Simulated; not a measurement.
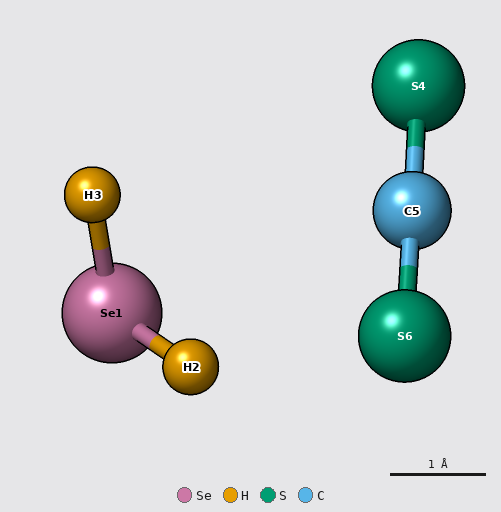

Starting structure of CH2S2Se. Style: ball-and-stick. Shown at a tilt.

All numbers below come from RKS PBE0-D4/def2-TZVP.

The input:
```yaml
crystal:
  periodic: [false, false, false]
  atoms:
    - {symbol: Se, position_ang: [-0.373022, -0.311342, -2.223466]}
    - {symbol: H, position_ang: [-1.021765, 0.352196, -1.061652]}
    - {symbol: H, position_ang: [0.941448, 0.251858, -1.826268]}
    - {symbol: S, position_ang: [1.351020, -1.097098, 1.547286]}
    - {symbol: C, position_ang: [0.152925, -0.098428, 1.708624]}
    - {symbol: S, position_ang: [-1.050606, 0.902914, 1.855476]}
basis:
  gaussian: {orbitals: def2-TZVP}
hamiltonian: {xc: pbe0, dispersion: d4}
relax: {f_tol: 0.005, max_steps: 200}
```

Run as
```bash
dft run in.yaml --threads 4 --pin off --events-out ev --progress --plain --max-ram 9574MiB
```

Predict the outcome.

Answer. The largest move after the best rigid fit is that of H3, 0.45 Å. By element the largest moves are H 0.45 Å, Se 0.33 Å, S 0.18 Å, C 0.05 Å. Among the contacts that change: C5–S6 1.572 → 1.549 Å, Se1–H2 1.487 → 1.467 Å, Se1–H3 1.484 → 1.467 Å. The energy falls by 3.62 kJ/mol in 26 accepted moves (32 points after the start). Largest force component: 0.92 eV/Å at the start, 0.0016 eV/Å at the end. The line search rejected the trial steps at points 7, 12, 14, 22, 25, 27 of the run, counted from 0. The forces were under the threshold at step 6 (counted from 0), but the run went on from there.

Step by step:

```csv
step,"E − E(0), kJ/mol","largest force component, eV/Å",note
0,0.00,0.9178,
1,-2.81,0.4209,
2,-3.45,0.0718,
3,-3.47,0.0088,
4,-3.47,0.0065,
5,-3.47,0.0281,
6,-3.49,0.0018,
7,-3.46,0.1140,rejected
8,-3.50,0.0227,
9,-3.50,0.0297,
10,-3.50,0.0208,
11,-3.51,0.0239,
12,-3.51,0.0818,rejected
13,-3.52,0.0222,
15,-3.53,0.0139,
16,-3.53,0.0443,
17,-3.54,0.0494,
18,-3.54,0.0255,
19,-3.55,0.0013,
20,-3.55,0.0457,
22,-3.56,0.0249,rejected
23,-3.56,0.0017,
24,-3.57,0.0247,
25,-3.56,0.0853,rejected
26,-3.58,0.0178,
27,-3.57,0.0953,rejected
29,-3.60,0.0418,
30,-3.60,0.0627,
31,-3.61,0.0375,
32,-3.62,0.0016,
```

Final geometry:

```xyz
6

Se   -0.3520   -0.0152   -2.3741
H    -1.0995    0.3615   -1.1690
H     0.8885   -0.1329   -1.5998
S     1.4481   -0.9493    1.5242
C     0.1884   -0.0713    1.7172
S    -1.0735    0.8074    1.9016
```

After the run, drawn alike:

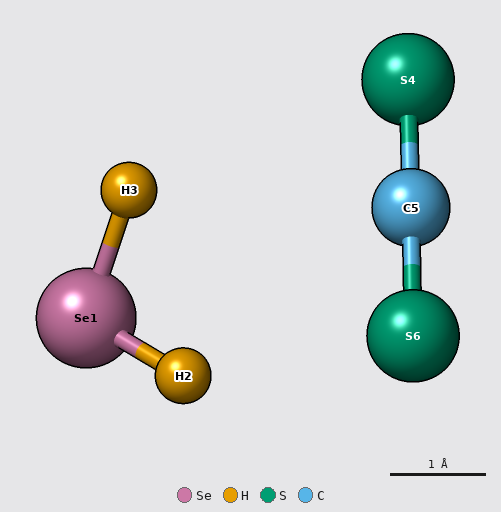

Limits of the set-up: the start holds two separate molecules, 3.0 Å apart at their closest, whose relative position is a soft coordinate.

The PBE0-D4/def2-TZVP relaxation behind this (6 atoms in its input) took 32 s (wall time) on 4 threads of AMD EPYC 9R45. The host was shared with other jobs. The program was a development build.
